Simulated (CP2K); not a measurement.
# C3H6S2 (1,2-dithiolane), step by step

We compute energy and gradient (singlet C3H6S2, HF/DZVP-MOLOPT-PBE0-GTH), then energy and forces (doublet [C3H6S2]+, UHF/DZVP-MOLOPT-PBE0-GTH), then energy and forces (singlet C3H6S2, HF/DZVP-MOLOPT-PBE0-GTH), then energy and forces (doublet [C3H6S2]+, UHF/DZVP-MOLOPT-PBE0-GTH), then energy and forces (singlet C3H6S2, HF/DZVP-MOLOPT-PBE0-GTH), then energy and forces (doublet [C3H6S2]+, UHF/DZVP-MOLOPT-PBE0-GTH) of C3H6S2. The setting varied is the rel cutoff. 

The results are computed with CP2K 2026.2.

6 further runs of the same task are left out: 6 set aside as unsound or not needed.

## (1) The system as given

C3H6S2: 11 atoms, total charge 0, spin state singlet. SMILES: `C1CSSC1`. The shape is that of a GFN2-xTB optimisation. This is one conformer, not always the lowest.

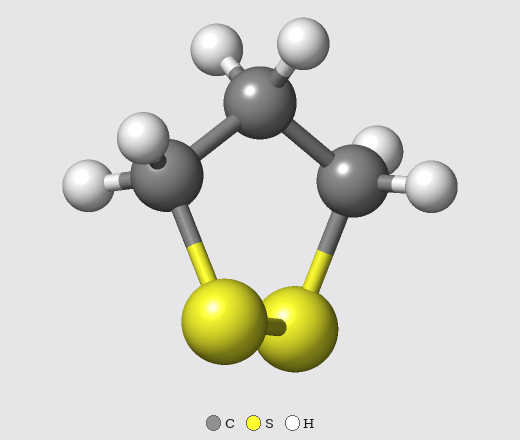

Viewed from a chosen angle; carbon grey, sulfur yellow, hydrogen white.

## (2) Energy and gradient at HF/DZVP-MOLOPT-PBE0-GTH (core potential, admm exchange PBEX, admm type ADMM2) (run 1)

molecule.xyz

```xyz
11

C     -0.401910     0.613280     0.217500
C     -0.018220    -0.542280     1.152190
S      1.372210    -1.473580     0.417770
S      0.500370    -1.386950    -1.432090
C      0.120920     0.386710    -1.207610
H      0.010290     1.550130     0.594120
H     -1.488650     0.703230     0.204920
H     -0.844040    -1.242180     1.275450
H      0.313440    -0.198310     2.128430
H     -0.608870     0.652480    -1.968110
H      1.044460     0.937460    -1.382560
```

molecule.inp

```
&GLOBAL
  PROJECT molecule
  RUN_TYPE ENERGY_FORCE
  PRINT_LEVEL MEDIUM
&END

&FORCE_EVAL
  METHOD Quickstep
  &DFT
    BASIS_SET_FILE_NAME BASIS_MOLOPT_UZH
    BASIS_SET_FILE_NAME BASIS_ADMM_UZH
    POTENTIAL_FILE_NAME POTENTIAL_UZH
    &QS
      METHOD GPW
      EPS_DEFAULT 1.0E-10
    &END
    &MGRID
      CUTOFF 400
      REL_CUTOFF 40
      NGRIDS 4
    &END
    # no periodic images
    &POISSON
      PERIODIC NONE
      POISSON_SOLVER WAVELET
    &END
    # self-consistent field
    &SCF
      SCF_GUESS ATOMIC
      EPS_SCF 1.0E-06
      MAX_SCF 150
      ADDED_MOS 10
      &DIAGONALIZATION
        ALGORITHM STANDARD
      &END
      &MIXING
        METHOD DIRECT_P_MIXING
        ALPHA 0.4
      &END
    &END
    &XC
      &XC_FUNCTIONAL NONE
      &END
      &HF
        FRACTION 1
        &SCREENING
          EPS_SCHWARZ 1.0E-09
        &END
        &MEMORY
          MAX_MEMORY 1750
        &END
      &END
    &END
    &AUXILIARY_DENSITY_MATRIX_METHOD
      ADMM_TYPE ADMM2
      EXCH_CORRECTION_FUNC PBEX
    &END
    &PRINT
      &MOMENTS
        PERIODIC F
        REFERENCE COM
        MAX_MOMENT 1
      &END
      &MO ON
        ENERGIES T
        OCCUPATION_NUMBERS T
        NDIGITS 6
        &EACH
          QS_SCF 0
        &END
        ADD_LAST NUMERIC
      &END
      &HIRSHFELD OFF
      &END
    &END
  &END
  # structure
  &SUBSYS
    &CELL
      ABC 11.1 11.1 11.1
      PERIODIC NONE
    &END
    &TOPOLOGY
      COORD_FILE_NAME molecule.xyz
      COORD_FILE_FORMAT XYZ
      &CENTER_COORDINATES
      &END
    &END
    &KIND C
      BASIS_SET ORB DZVP-MOLOPT-PBE0-GTH-q4
      BASIS_SET AUX_FIT admm-dzp-q4
      POTENTIAL GTH-PBE0-q4
    &END
    &KIND S
      BASIS_SET ORB DZVP-MOLOPT-PBE0-GTH-q6
      BASIS_SET AUX_FIT admm-dzp-q6
      POTENTIAL GTH-PBE0-q6
    &END
    &KIND H
      BASIS_SET ORB DZVP-MOLOPT-PBE0-GTH-q1
      BASIS_SET AUX_FIT admm-dzp-q1
      POTENTIAL GTH-PBE0-q1
    &END
  &END
  &PRINT
    &FORCES ON
    &END
  &END
&END
```

On the command line:

```console
OMP_NUM_THREADS=2 cp2k.psmp molecule.inp > molecule.out
```

What it wrote, cut to the lines that bear on the results:

```text
CP2K| version string:                                       CP2K version 2026.2
[...]
 GLOBAL| Method name                                                        CP2K
[...]
 GLOBAL| Run type                                                   ENERGY_FORCE
[...]
 DFT| Spin restricted Kohn-Sham (RKS) calculation                            RKS
 DFT| Multiplicity                                                             1
[...]
 DFT| Charge                                                                   0
[...]
 QS| Method:                                                                 GPW
[...]
 QS| Density cutoff [a.u.]:                                                200.0
[...]
 QS| Relative density cutoff [a.u.]:                                        20.0
[...]
                             - Atoms:                                         11
[...]
                             - Spherical basis functions:                     95
[...]
 Number of electrons:                                                         30
[...]
     1 P_Mix/Diag. 0.40E+00    3.0     1.98743851       -36.7983641634 -3.68E+01
[...]
    19 DIIS/Diag.  0.18E-06    2.0     0.00000071       -39.9457601953 -1.08E-12
  *** SCF run converged in    19 steps ***
[...]
  Overlap energy of the core charge distribution:               0.00000220313584
  Self energy of the core charge distribution:                -96.12743334303784
  Core Hamiltonian energy:                                     26.05193406833991
  Hartree energy:                                              40.91903156487393
  Exchange-correlation energy:                                 -0.21758446669123
  Hartree-Fock Exchange energy:                               -10.57171022191631
  Total energy:                                               -39.94576019529568
[...]
  Dipole moment [Debye]
    X= -0.1540187E+01 Y=  0.2353975E+01 Z=  0.8355919E+00  Total=      2.9345504
 ENERGY| Total FORCE_EVAL ( QS ) energy [hartree]            -39.945760195295904
 FORCES| Atomic forces [hartree/bohr]
 FORCES|   Atom     x               y               z               |f|
 FORCES|      1 -9.26114599E-03  1.39973852E-02  4.96347748E-03   1.75023349E-02
 FORCES|      2  5.58288669E-03 -1.73589770E-02  9.17637284E-03   2.04134398E-02
 FORCES|      3  8.91430461E-04 -1.10526658E-03 -1.27744546E-03   1.91000769E-03
 FORCES|      4  9.57325135E-04 -1.74951946E-03  1.61416649E-05   1.99437968E-03
 FORCES|      5  9.51818869E-03 -5.59423646E-03 -1.71241602E-02   2.03746966E-02
 FORCES|      6 -3.22203385E-04  2.99675125E-03  1.23914726E-03   3.25880638E-03
 FORCES|      7 -2.81202415E-03  1.73125220E-03  4.92947650E-04   3.33881886E-03
 FORCES|      8 -1.65382724E-03  9.03860314E-05  1.61696512E-03   2.31471173E-03
 FORCES|      9  1.68929906E-06  1.88393991E-03  5.39938065E-03   5.71861381E-03
 FORCES|     10 -3.12333413E-03  2.92400865E-03 -3.63418268E-03   5.61358410E-03
 FORCES|     11  2.31238554E-04  2.18981273E-03 -8.44787479E-04   2.35847768E-03
 FORCES| Sum     1.02239377E-05  5.53645957E-06  2.38568478E-05
 FORCES| Total atomic force                                       2.65392252E-05
[...]
```

Wall time 44 s (2 threads of AMD EPYC 9R45 (Zen 5), shared host); peak memory 1.4 GiB.

## (3) The doublet cation: energy and forces at UHF/DZVP-MOLOPT-PBE0-GTH (core potential, admm exchange PBEX, admm type ADMM2) (run 2)

molecule.xyz is that of step 2.

gas.inp

```
&GLOBAL
   PROJECT_NAME gas
   RUN_TYPE ENERGY_FORCE
   PRINT_LEVEL MEDIUM
&END
&FORCE_EVAL
   METHOD QS
   &DFT
      BASIS_SET_FILE_NAME BASIS_MOLOPT_UZH
      BASIS_SET_FILE_NAME BASIS_ADMM_UZH
      POTENTIAL_FILE_NAME POTENTIAL_UZH
      CHARGE 1
      MULTIPLICITY 2
      UKS T
      &QS
         METHOD GPW
         EPS_DEFAULT 1.0E-10
      &END
      &MGRID
         CUTOFF 400
         REL_CUTOFF 40
         NGRIDS 4
      &END
      &POISSON
         PERIODIC NONE
         POISSON_SOLVER WAVELET
      &END
      &SCF
         SCF_GUESS ATOMIC
         EPS_SCF 1.0E-06
         MAX_SCF 30
         &OT
            MINIMIZER DIIS
            PRECONDITIONER FULL_SINGLE_INVERSE
         &END
         &OUTER_SCF
            EPS_SCF 1.0E-06
            MAX_SCF 8
         &END
      &END
      &XC
         &XC_FUNCTIONAL NONE
         &END
         &HF
            FRACTION 1
            &SCREENING
               EPS_SCHWARZ 1.0E-09
            &END
            &MEMORY
               MAX_MEMORY 1750
            &END
         &END
      &END
      &AUXILIARY_DENSITY_MATRIX_METHOD
         ADMM_TYPE ADMM2
         EXCH_CORRECTION_FUNC PBEX
      &END
      &PRINT
         &MOMENTS
            PERIODIC F
            REFERENCE COM
            MAX_MOMENT 1
         &END
         &MO_CUBES
            NLUMO 5
            NHOMO -1
            WRITE_CUBE F
         &END
         &HIRSHFELD OFF
         &END
      &END
   &END
   &SUBSYS
      &CELL
         ABC 11.1 11.1 11.1
         PERIODIC NONE
      &END
      &TOPOLOGY
         COORD_FILE_NAME molecule.xyz
         COORD_FILE_FORMAT XYZ
         &CENTER_COORDINATES
         &END
      &END
      &KIND C
         BASIS_SET ORB DZVP-MOLOPT-PBE0-GTH-q4
         BASIS_SET AUX_FIT admm-dzp-q4
         POTENTIAL GTH-PBE0-q4
      &END
      &KIND S
         BASIS_SET ORB DZVP-MOLOPT-PBE0-GTH-q6
         BASIS_SET AUX_FIT admm-dzp-q6
         POTENTIAL GTH-PBE0-q6
      &END
      &KIND H
         BASIS_SET ORB DZVP-MOLOPT-PBE0-GTH-q1
         BASIS_SET AUX_FIT admm-dzp-q1
         POTENTIAL GTH-PBE0-q1
      &END
   &END
   &PRINT
      &FORCES ON
      &END
   &END
&END
```

On the command line:

```console
OMP_NUM_THREADS=2 cp2k.psmp -i gas.inp -o gas.out
```

What it wrote, cut to the lines that bear on the results:

```text
CP2K| version string:                                       CP2K version 2026.2
[...]
 GLOBAL| Method name                                                        CP2K
[...]
 GLOBAL| Run type                                                   ENERGY_FORCE
[...]
 DFT| Spin unrestricted (spin-polarized) Kohn-Sham calculation               UKS
 DFT| Multiplicity                                                             2
[...]
 DFT| Charge                                                                   1
[...]
 QS| Method:                                                                 GPW
[...]
 QS| Density cutoff [a.u.]:                                                200.0
[...]
 QS| Relative density cutoff [a.u.]:                                        20.0
[...]
                             - Atoms:                                         11
[...]
                             - Spherical basis functions:                     95
[...]
 Number of electrons:                                                         15
[...]
     1 OT DIIS     0.80E-01    4.3     0.07448958       -36.2786923541 -3.63E+01
[...]
    25 OT DIIS     0.80E-01    3.4     0.00000089       -39.6622484522 -1.94E-08
  *** SCF run converged in    25 steps ***
[...]
  Overlap energy of the core charge distribution:               0.00000220313584
  Self energy of the core charge distribution:                -96.12743334303784
  Core Hamiltonian energy:                                     25.66836092536386
  Hartree energy:                                              41.27768206090282
  Exchange-correlation energy:                                 -0.22084844426863
  Hartree-Fock Exchange energy:                               -10.26001185432089
  Total energy:                                               -39.66224845222482
[...]
  Dipole moment [Debye]
    X= -0.7288727E+00 Y=  0.1478637E+01 Z=  0.1354000E+01  Total=      2.1332935
[...]
 HOMO - LUMO gap [eV] :    8.965708
 ENERGY| Total FORCE_EVAL ( QS ) energy [hartree]            -39.662248453193598
[...]
```

It took 3.3 min on 2 threads of AMD EPYC 9R45 (Zen 5), shared host; peak memory 1.7 GiB.

Runs 3 to 5 aren't shown in full; the table further down has their settings and results.

## (4) The doublet cation: energy and forces at UHF/DZVP-MOLOPT-PBE0-GTH (core potential, admm exchange PBEX, admm type ADMM2) (run 6)

molecule.xyz is that of step 3.

molecule.inp

```
&GLOBAL
 PROJECT molecule
 RUN_TYPE ENERGY_FORCE
 PRINT_LEVEL MEDIUM
&END GLOBAL

&FORCE_EVAL
 METHOD QS
 &DFT
  BASIS_SET_FILE_NAME BASIS_MOLOPT_UZH
  BASIS_SET_FILE_NAME BASIS_ADMM_UZH
  POTENTIAL_FILE_NAME POTENTIAL_UZH
  CHARGE 1
  MULTIPLICITY 2
  UNRESTRICTED_KOHN_SHAM T
  &QS
   METHOD GPW
   EPS_DEFAULT 1.0E-10
  &END QS
  &MGRID
   CUTOFF 400
   REL_CUTOFF 80
   NGRIDS 4
  &END MGRID
  &POISSON
   PERIODIC NONE
   POISSON_SOLVER WAVELET
  &END POISSON
  &SCF
   SCF_GUESS ATOMIC
   EPS_SCF 1.0E-06
   MAX_SCF 30
   &OT
    MINIMIZER DIIS
    PRECONDITIONER FULL_SINGLE_INVERSE
   &END OT
   &OUTER_SCF
    EPS_SCF 1.0E-06
    MAX_SCF 8
   &END OUTER_SCF
  &END SCF
  &XC
   &XC_FUNCTIONAL NONE
   &END XC_FUNCTIONAL
   &HF
    FRACTION 1
    &SCREENING
     EPS_SCHWARZ 1.0E-09
    &END SCREENING
    &MEMORY
     MAX_MEMORY 1750
    &END MEMORY
   &END HF
  &END XC
  &AUXILIARY_DENSITY_MATRIX_METHOD
   ADMM_TYPE ADMM2
   EXCH_CORRECTION_FUNC PBEX
  &END AUXILIARY_DENSITY_MATRIX_METHOD
  &PRINT
   &MOMENTS
    PERIODIC F
    REFERENCE COM
    MAX_MOMENT 1
   &END MOMENTS
   &MO_CUBES
    NLUMO 5
    NHOMO -1
    WRITE_CUBE F
   &END MO_CUBES
   &HIRSHFELD OFF
   &END HIRSHFELD
  &END PRINT
 &END DFT
 &SUBSYS
  &CELL
   ABC 11.1 11.1 11.1
   PERIODIC NONE
  &END CELL
  &TOPOLOGY
   COORD_FILE_NAME molecule.xyz
   COORD_FILE_FORMAT XYZ
   &CENTER_COORDINATES
   &END CENTER_COORDINATES
  &END TOPOLOGY
  &KIND C
   BASIS_SET ORB DZVP-MOLOPT-PBE0-GTH-q4
   BASIS_SET AUX_FIT admm-dzp-q4
   POTENTIAL GTH-PBE0-q4
  &END KIND
  &KIND S
   BASIS_SET ORB DZVP-MOLOPT-PBE0-GTH-q6
   BASIS_SET AUX_FIT admm-dzp-q6
   POTENTIAL GTH-PBE0-q6
  &END KIND
  &KIND H
   BASIS_SET ORB DZVP-MOLOPT-PBE0-GTH-q1
   BASIS_SET AUX_FIT admm-dzp-q1
   POTENTIAL GTH-PBE0-q1
  &END KIND
 &END SUBSYS
 &PRINT
  &FORCES ON
  &END FORCES
 &END PRINT
&END FORCE_EVAL
```

On the command line:

```console
OMP_NUM_THREADS=2 cp2k.psmp -i molecule.inp > molecule.out 2>&1
```

What it wrote, cut to the lines that bear on the results:

```text
CP2K| version string:                                       CP2K version 2026.2
[...]
 GLOBAL| Method name                                                        CP2K
[...]
 GLOBAL| Run type                                                   ENERGY_FORCE
[...]
 DFT| Spin unrestricted (spin-polarized) Kohn-Sham calculation               UKS
 DFT| Multiplicity                                                             2
[...]
 DFT| Charge                                                                   1
[...]
 QS| Method:                                                                 GPW
[...]
 QS| Density cutoff [a.u.]:                                                200.0
[...]
 QS| Relative density cutoff [a.u.]:                                        40.0
[...]
                             - Atoms:                                         11
[...]
                             - Spherical basis functions:                     95
[...]
 Number of electrons:                                                         15
[...]
     1 OT DIIS     0.80E-01    4.4     0.07448965       -36.2786871889 -3.63E+01
[...]
    25 OT DIIS     0.80E-01    3.4     0.00000090       -39.6622463491 -2.12E-08
  *** SCF run converged in    25 steps ***
[...]
  Overlap energy of the core charge distribution:               0.00000220313584
  Self energy of the core charge distribution:                -96.12743334303784
  Core Hamiltonian energy:                                     25.66838738568681
  Hartree energy:                                              41.27766407575231
  Exchange-correlation energy:                                 -0.22085004652466
  Hartree-Fock Exchange energy:                               -10.26001662413495
  Total energy:                                               -39.66224634912247
[...]
  Dipole moment [Debye]
    X= -0.7288818E+00 Y=  0.1478696E+01 Z=  0.1354060E+01  Total=      2.1333750
[...]
 HOMO - LUMO gap [eV] :    8.965767
 ENERGY| Total FORCE_EVAL ( QS ) energy [hartree]            -39.662246350208122
[...]
```

Wall time 3.4 min (2 threads of AMD EPYC 9R45 (Zen 5), shared host); peak memory 1.7 GiB.

## (5) All runs side by side

| run | level | rel cutoff | iteration cap | partner | energy (Eh) | HOMO energy (eV) | LUMO energy (eV) | largest force (eV/Å) | wall time |
| --- | --- | --- | --- | --- | --- | --- | --- | --- | --- |
| 1 | HF/DZVP-MOLOPT-PBE0-GTH (core potential, admm exchange PBEX, admm type ADMM2) | 40 | 150 | base | -39.945760 | -8.76 | 3.43 | 1.050 | 44 s |
| 2 | UHF/DZVP-MOLOPT-PBE0-GTH (core potential, admm exchange PBEX, admm type ADMM2) | 40 | 30 | cation | -39.662248 | -15.56 | -6.59 | 2.241 | 3.3 min |
| 3 | HF/DZVP-MOLOPT-PBE0-GTH (core potential, admm exchange PBEX, admm type ADMM2) | 60 | 150 | base | -39.945757 | -8.76 | 3.43 | 1.050 | 43 s |
| 4 | UHF/DZVP-MOLOPT-PBE0-GTH (core potential, admm exchange PBEX, admm type ADMM2) | 60 | 30 | cation | -39.662246 | -15.56 | -6.59 | 2.241 | 3.3 min |
| 5 | HF/DZVP-MOLOPT-PBE0-GTH (core potential, admm exchange PBEX, admm type ADMM2) | 80 | 150 | base | -39.945757 | -8.76 | 3.43 | 1.050 | 46 s |
| 6 | UHF/DZVP-MOLOPT-PBE0-GTH (core potential, admm exchange PBEX, admm type ADMM2) | 80 | 30 | cation | -39.662246 | -15.56 | -6.59 | 2.241 | 3.4 min |

## (6) Results

| quantity | value |
| --- | --- |
| doublet cation, run 6: total energy | -39.66225 Eh |
| doublet cation, run 6: HOMO energy (highest over α and β) | -15.56 eV |
| doublet cation, run 6: LUMO energy (lowest over α and β) | -6.59 eV |
| doublet cation, run 6: ⟨S²⟩ | 0.778 |
| doublet cation, run 6: largest force on an atom | 2.241 eV/Å |
| vertical ionisation energy (to the doublet cation) (run 1, rel cutoff 40) | 7.715 eV |
| vertical ionisation energy (to the doublet cation) (run 3, rel cutoff 60) | 7.715 eV |
| vertical ionisation energy (to the doublet cation) (run 5, rel cutoff 80) | 7.715 eV |

In words: Removing an electron at fixed nuclei costs 7.71 eV (744 kJ/mol). The negative HOMO energy of the first species, 8.76 eV, lies 1.04 eV above that difference. All runs together took 12 min, the longest 3.4 min.
